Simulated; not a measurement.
# Single-point calculation of Sr6Nb2Ti8O24 (part 1 of 2)

The run: single-point calculation of Sr6Nb2Ti8O24 (defect cell, 40 atoms in the cell). Method and program: DFT, HSE06, PAW, plane waves (unnamed code).

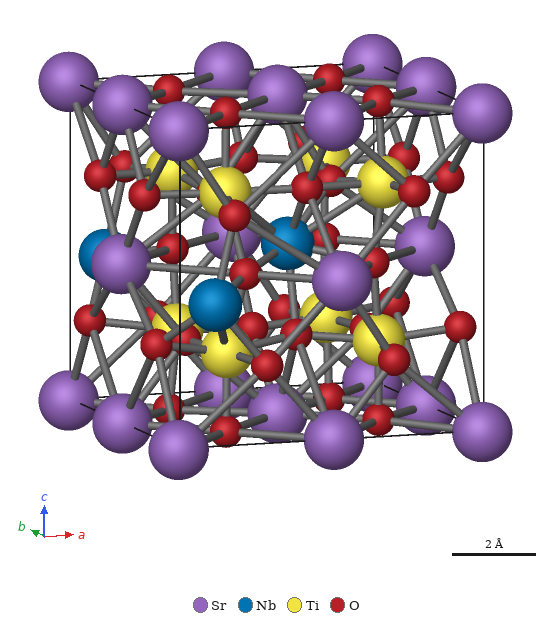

**Figure 1.** The input geometry (ball-and-stick view of the cell of the calculation, seen slightly off an axis). An atom can appear more than once, as a periodic image.

**Input**
```yaml
crystal:
  lattice:
    - [7.782821, 0.000000, 0.000000]
    - [0.000000, 7.782821, 0.000000]
    - [0.000000, 0.000000, 7.782821]
  atoms:
    - { symbol: Sr, position: [0.993780, 0.995388, 0.996479] }
    - { symbol: Sr, position: [0.993922, 0.506360, 0.000179] }
    - { symbol: Sr, position: [0.990578, 0.509568, 0.500143] }
    - { symbol: Sr, position: [0.505096, 0.995016, 0.999571] }
    - { symbol: Sr, position: [0.525011, 0.975206, 0.499694] }
    - { symbol: Sr, position: [0.504994, 0.507039, 0.003033] }
    - { symbol: Nb, position: [0.118902, 0.007155, 0.442405] }
    - { symbol: Nb, position: [0.492600, 0.381099, 0.556549] }
    - { symbol: Ti, position: [0.248723, 0.261050, 0.248913] }
    - { symbol: Ti, position: [0.239740, 0.251500, 0.750589] }
    - { symbol: Ti, position: [0.260168, 0.744611, 0.243475] }
    - { symbol: Ti, position: [0.245576, 0.753756, 0.740993] }
    - { symbol: Ti, position: [0.746508, 0.254364, 0.258751] }
    - { symbol: Ti, position: [0.756131, 0.239989, 0.756492] }
    - { symbol: Ti, position: [0.753351, 0.752399, 0.254524] }
    - { symbol: Ti, position: [0.747418, 0.746784, 0.744565] }
    - { symbol: O, position: [0.244460, 0.256152, 0.999727] }
    - { symbol: O, position: [0.290919, 0.208917, 0.499498] }
    - { symbol: O, position: [0.235503, 0.750259, 0.992587] }
    - { symbol: O, position: [0.256067, 0.775366, 0.493800] }
    - { symbol: O, position: [0.749950, 0.265881, 0.007086] }
    - { symbol: O, position: [0.724893, 0.244088, 0.506204] }
    - { symbol: O, position: [0.759742, 0.740238, 0.999890] }
    - { symbol: O, position: [0.748062, 0.753591, 0.499980] }
    - { symbol: O, position: [0.999358, 0.212401, 0.292042] }
    - { symbol: O, position: [0.991236, 0.299056, 0.748751] }
    - { symbol: O, position: [0.001779, 0.824412, 0.273619] }
    - { symbol: O, position: [0.991764, 0.703756, 0.747418] }
    - { symbol: O, position: [0.499306, 0.321057, 0.280022] }
    - { symbol: O, position: [0.494378, 0.211023, 0.757410] }
    - { symbol: O, position: [0.501678, 0.729473, 0.236812] }
    - { symbol: O, position: [0.489755, 0.790521, 0.762594] }
    - { symbol: O, position: [0.289363, 0.006279, 0.242101] }
    - { symbol: O, position: [0.179932, 0.000834, 0.719931] }
    - { symbol: O, position: [0.200800, 0.509274, 0.251398] }
    - { symbol: O, position: [0.288138, 0.500445, 0.707130] }
    - { symbol: O, position: [0.709230, 0.011192, 0.236683] }
    - { symbol: O, position: [0.770857, 0.998822, 0.763831] }
    - { symbol: O, position: [0.796083, 0.508832, 0.253040] }
    - { symbol: O, position: [0.675817, 0.498200, 0.724734] }
  symmetry: { detect: false }
kpoints:
  mp_grid: { grid: [1, 1, 1], shift: [0.25, 0.25, 0.25] }
hamiltonian:
  xc: hse06
scf:
  occupations: { method: fermi_dirac, width: 0.01 }
output:
  forces: true
  eigenvalues: true
  populations: true
  eigenstates: { kpoints: [[0.25, 0.25, 0.25]], e_range: [-6.0, 6.0], localisation: true }
```

Hardware: 1 × NVIDIA H100 80GB HBM3, 4 threads of AMD EPYC, 45 GiB of memory available, shared host.

Command:
```bash
dft run in.yaml --threads 4 --pin off --max-ram 42750MiB --runs-dir r --events-out ev --progress --plain --backend cuda --devices 0, --max-vram 37GiB
```

**The program's output**
```
Pseudopotentials: kind: paw
Functional definition: HSE06
  parameter a = 0.25
  parameter omega = 0.11/bohr
  exchange = pbe_x - a*pbe_x_sr(omega) + a*exact_x_sr(omega)
  correlation = pbe_c
Crystal: 40 atoms, lattice volume = 471.423 Å³
Basis set: ecut = 420 eV, 9171 PW (Γ), exchange–correlation on 108×108×108 points (8 copies of the dense FFT grid, shifted against one another)
Bands: 203, of which v1, the nominal top of the filled ones, is band 163 counted from 1 (162 counted from 0)
Symmetry: 1 space group operations
k-points: 1
Non-local potential: Sr, projectors of the file, l = 0: 3, l = 1: 2, l = 2: 2
Non-local potential: Nb, projectors of the file, l = 0: 3, l = 1: 2, l = 2: 2, l = 3: 1
Non-local potential: Ti, projectors of the file, l = 0: 3, l = 1: 2, l = 2: 3, l = 3: 1
Non-local potential: O, projectors of the file, l = 0: 2, l = 1: 2, l = 2: 1
PAW form: soft (Blöchl's): semilocal exchange-correlation on the pseudo side does not see the compensation charge
PAW frozen core: Sr, regenerated for the run's functional, and the local potential with it (the file was generated under x = pbe(κ = 0.804, μ = 0.2195149727645171), c = pbe(β = 0.06672455060314922))
PAW frozen core: Nb, regenerated for the run's functional, and the local potential with it (the file was generated under x = pbe(κ = 0.804, μ = 0.2195149727645171), c = pbe(β = 0.06672455060314922))
PAW frozen core: Ti, regenerated for the run's functional, and the local potential with it (the file was generated under x = pbe(κ = 0.804, μ = 0.2195149727645171), c = pbe(β = 0.06672455060314922))
PAW frozen core: O, regenerated for the run's functional, and the local potential with it (the file was generated under x = pbe(κ = 0.804, μ = 0.2195149727645171), c = pbe(β = 0.06672455060314922))
PAW one-centre angular grid: Sr, 110 points (default); XC on 64 Gauss nodes
PAW one-centre angular grid: Nb, 590 points (default); XC on 64 Gauss nodes
PAW one-centre angular grid: Ti, 590 points (default); XC on 64 Gauss nodes
PAW one-centre angular grid: O, 110 points (default); XC on 96 Gauss nodes
Initial density: superposition of atomic densities (neutral atoms: chi_scale 0, normalization atom), corrected by the library's trained network
Initial wavefunctions: pseudopotential atomic-orbital guess
Functional: x = pbe(κ = 0.804, μ = 0.2195149727645171), c = pbe(β = 0.06672455060314922), warm-up for x = pbe(κ = 0.804, μ = 0.2195149727645171) + 0.25 (exact − pbe) at short range (hse, ω = 0.20786987370883472 Å⁻¹), c = pbe(β = 0.06672455060314922); HSE06 as pw.x's `hse` composes it (authors' and Libxc's form: `xc: wpbeh`)
SCF iter   1: F=—  HF=-64042.461111 eV  |F-HF|=—  |Δ(HF+E_count)|=         —  Δρ=7.42e-3  dr2=3.74e-1  ethr=1.77e-3  ⟨swp⟩=7.0  Hψ=897  notcnv=0
preconditioner: auto → none  [insulator: Δε(μ)=0.373 eV  Ē_g=11.546 eV  σ=0.010 eV  W_gap=1.00  n_scr=146 (ndim 8)  ℏωp=26.2 eV  f_vac=0.010  D(μ)=0.00/eV (n_scr^D=0)]
SCF iter   2: F=—  HF=-64042.978425 eV  |F-HF|=—  |Δ(HF+E_count)|=   5.17e-1  Δρ=3.43e-2  dr2=1.74e1  ethr=1.15e-4  ⟨swp⟩=9.0  Hψ=647  notcnv=0  defer=2
preconditioner: auto → Kerker (q_TF=auto, 2.566 Å⁻¹)  [metal: Δε(μ)=0.016 eV  Ē_g=11.550 eV  σ=0.010 eV  W_gap=0.38  n_scr=146 (ndim 8)  ℏωp=26.2 eV  f_vac=0.011  D(μ)=85.60/eV (n_scr^D=1502)]
SCF iter   3: F=—  HF=-64042.443211 eV  |F-HF|=—  |Δ(HF+E_count)|=   5.35e-1  Δρ=4.73e-3  dr2=1.93e-1  ethr=1.15e-4  ⟨swp⟩=8.0  Hψ=618  notcnv=0
SCF iter   4: F=—  HF=-64042.428366 eV  |F-HF|=—  |Δ(HF+E_count)|=   1.48e-2  Δρ=2.55e-3  dr2=4.72e-2  ethr=5.93e-5  ⟨swp⟩=6.0  Hψ=418  notcnv=0  defer=1
SCF iter   5: F=—  HF=-64042.424085 eV  |F-HF|=—  |Δ(HF+E_count)|=   4.28e-3  Δρ=9.60e-4  dr2=6.97e-3  ethr=1.45e-5  ⟨swp⟩=10.0  Hψ=494  notcnv=0  defer=1
SCF iter   6: F=—  HF=-64042.423584 eV  |F-HF|=—  |Δ(HF+E_count)|=   5.01e-4  Δρ=4.68e-4  dr2=1.76e-3  ethr=2.14e-6  ⟨swp⟩=9.0  Hψ=472  notcnv=0  defer=1
SCF iter   7: F=—  HF=-64042.423511 eV  |F-HF|=—  |Δ(HF+E_count)|=   7.35e-5  Δρ=3.35e-4  dr2=1.51e-3  ethr=5.39e-7  ⟨swp⟩=7.0  Hψ=468  notcnv=0
SCF iter   8: F=—  HF=-64042.423443 eV  |F-HF|=—  |Δ(HF+E_count)|=   6.79e-5  Δρ=2.14e-4  dr2=5.30e-4  ethr=4.63e-7  ⟨swp⟩=2.0  Hψ=366  notcnv=0
SCF iter   9: F=—  HF=-64042.423400 eV  |F-HF|=—  |Δ(HF+E_count)|=   4.24e-5  Δρ=9.32e-5  dr2=9.64e-5  ethr=1.63e-7  ⟨swp⟩=3.0  Hψ=370  notcnv=0
SCF iter  10: F=—  HF=-64042.423392 eV  |F-HF|=—  |Δ(HF+E_count)|=   8.11e-6  Δρ=4.89e-5  dr2=2.06e-5  ethr=2.96e-8  ⟨swp⟩=4.0  Hψ=379  notcnv=0
SCF iter  11: F=-64042.423388 eV  HF=-64042.423391 eV  |F-HF|=3.17e-6  |Δ(HF+E_count)|=   1.22e-6  Δρ=2.69e-5  dr2=5.67e-6  ethr=6.33e-9  ⟨swp⟩=4.0  Hψ=437  notcnv=0
SCF 1 stopped early in 11 iterations: F = -64042.423388 eV  dr2 = 5.67e-6
  greatest PAW one-centre occupation: 0.999 electrons in one spin orbital (limit 2), on the Ti atom at site 14 (counted from 0), in its partial waves of l = 0
Initial density: handed on by an earlier stage of this run
Initial wavefunctions: those handed on with the density
Functional: x = pbe(κ = 0.804, μ = 0.2195149727645171) + 0.25 (exact − pbe) at short range (hse, ω = 0.20786987370883472 Å⁻¹), c = pbe(β = 0.06672455060314922); HSE06 as pw.x's `hse` composes it (authors' and Libxc's form: `xc: wpbeh`)
Exchange kernel: α = 0.2500, screened, ω = 0.2079 Å⁻¹, Wigner–Seitz truncation, v(0) = 760.8953 eV·Å³, q-mesh 1×1×1, nearest image of the exchange supercell L = 7.78 Å, pair-density grid 40×40×40, without the augmentation charges, whose exchange is taken in its separable form (sized by the pseudopotential files, 54×54×54 at the most)
Frozen-core exchange: fock
SCF iter   1: F=—  HF=-64055.456232 eV  |F-HF|=—  |Δ(HF+E_count)|=         —  Δρ=2.96e-2  dr2=6.48e0  ethr=1.74e-8  ⟨swp⟩=15.0  Hψ=1426  notcnv=0
preconditioner: auto → none  [insulator: Δε(μ)=0.833 eV  Ē_g=14.304 eV  σ=0.010 eV  W_gap=1.00  n_scr=146 (ndim 8)  ℏωp=26.2 eV  f_vac=0.011  D(μ)=0.00/eV (n_scr^D=0)]
SCF iter   2: F=—  HF=-64056.923665 eV  |F-HF|=—  |Δ(HF+E_count)|=    1.47e0  Δρ=5.06e-2  dr2=2.46e1  ethr=1.74e-8  ⟨swp⟩=10.0  Hψ=1373  notcnv=0  recentre
SCF iter   3: F=—  HF=-64054.352178 eV  |F-HF|=—  |Δ(HF+E_count)|=    2.57e0  Δρ=1.43e-2  dr2=2.50e0  ethr=1.74e-8  ⟨swp⟩=10.0  Hψ=1317  notcnv=0
SCF iter   4: F=—  HF=-64054.038466 eV  |F-HF|=—  |Δ(HF+E_count)|=   3.14e-1  Δρ=4.85e-3  dr2=1.58e-1  ethr=1.74e-8  ⟨swp⟩=8.0  Hψ=1130  notcnv=0
SCF iter   5: F=—  HF=-64054.323815 eV  |F-HF|=—  |Δ(HF+E_count)|=   2.85e-1  Δρ=6.70e-3  dr2=5.00e-1  ethr=1.74e-8  ⟨swp⟩=6.0  Hψ=1096  notcnv=0
SCF iter   6: F=—  HF=-64054.560146 eV  |F-HF|=—  |Δ(HF+E_count)|=   2.36e-1  Δρ=1.44e-2  dr2=3.33e0  ethr=1.74e-8  ⟨swp⟩=7.0  Hψ=1142  notcnv=0  recentre
SCF iter   7: F=—  HF=-64054.281891 eV  |F-HF|=—  |Δ(HF+E_count)|=   2.78e-1  Δρ=4.26e-3  dr2=2.88e-1  ethr=1.74e-8  ⟨swp⟩=7.0  Hψ=1116  notcnv=0
hybrid outer 1: dexx = +3.087e-1 eV, tail = 4.77e-4 eV
preconditioner: auto → none  [insulator: Δε(μ)=0.775 eV  Ē_g=13.704 eV  σ=0.010 eV  W_gap=1.00  n_scr=146 (ndim 8)  ℏωp=26.2 eV  f_vac=0.013  D(μ)=0.00/eV (n_scr^D=0)]
SCF iter   3: F=—  HF=-64054.264099 eV  |F-HF|=—  |Δ(HF+E_count)|=   4.97e-5  Δρ=8.57e-5  dr2=1.01e-4  ethr=4.79e-8  ⟨swp⟩=5.0  Hψ=438  notcnv=0
SCF iter   4: F=—  HF=-64054.264102 eV  |F-HF|=—  |Δ(HF+E_count)|=   2.51e-6  Δρ=8.47e-5  dr2=1.22e-4  ethr=2.68e-8  ⟨swp⟩=5.0  Hψ=390  notcnv=0
SCF iter   5: F=—  HF=-64054.264104 eV  |F-HF|=—  |Δ(HF+E_count)|=   1.93e-6  Δρ=4.29e-5  dr2=1.88e-5  ethr=2.68e-8  ⟨swp⟩=5.0  Hψ=377  notcnv=0
SCF iter   6: F=—  HF=-64054.264105 eV  |F-HF|=—  |Δ(HF+E_count)|=   1.09e-6  Δρ=1.79e-5  dr2=2.13e-6  ethr=4.99e-9  ⟨swp⟩=7.0  Hψ=400  notcnv=0
SCF iter   7: F=—  HF=-64054.264105 eV  |F-HF|=—  |Δ(HF+E_count)|=   6.51e-7  Δρ=1.02e-5  dr2=6.39e-7  ethr=5.20e-10  ⟨swp⟩=8.0  Hψ=492  notcnv=0
SCF iter   8: F=—  HF=-64054.264105 eV  |F-HF|=—  |Δ(HF+E_count)|=   1.36e-7  Δρ=7.11e-6  dr2=3.31e-7  ethr=1.68e-10  ⟨swp⟩=9.0  Hψ=428  notcnv=0
SCF iter   9: F=—  HF=-64054.264105 eV  |F-HF|=—  |Δ(HF+E_count)|=   1.02e-8  Δρ=3.65e-6  dr2=6.93e-8  ethr=9.09e-11  ⟨swp⟩=7.0  Hψ=410  notcnv=0  defer=4
SCF iter  10: F=-64054.264105 eV  HF=-64054.264105 eV  |F-HF|=1.60e-8  |Δ(HF+E_count)|=   8.40e-9  Δρ=1.67e-6  dr2=2.05e-8  ethr=1.77e-11  ⟨swp⟩=7.0  Hψ=425  notcnv=0  defer=4
SCF 3 converged in 10 iterations: F = -64054.264105 eV  dr2 = 2.05e-8
  Residual-converged pass: ⟨swp⟩=3.0  Hψ=479  notcnv=0  max |occ|·‖R‖ = 1.9e-6 eV (tolerance 2.0e-6 eV)  dr2=2.08e-8  dr2_onsite=9.67e-10  max |Δocc| = 7.2e-25
hybrid outer 2: dexx = +1.467e-4 eV, tail = 1.69e-7 eV, Δε = 8.71e-3 eV (about 2.14e-4 eV left of the loop's levels), ΔF = 2.34e-2 eV/Å (tail 1.73e-3)
```
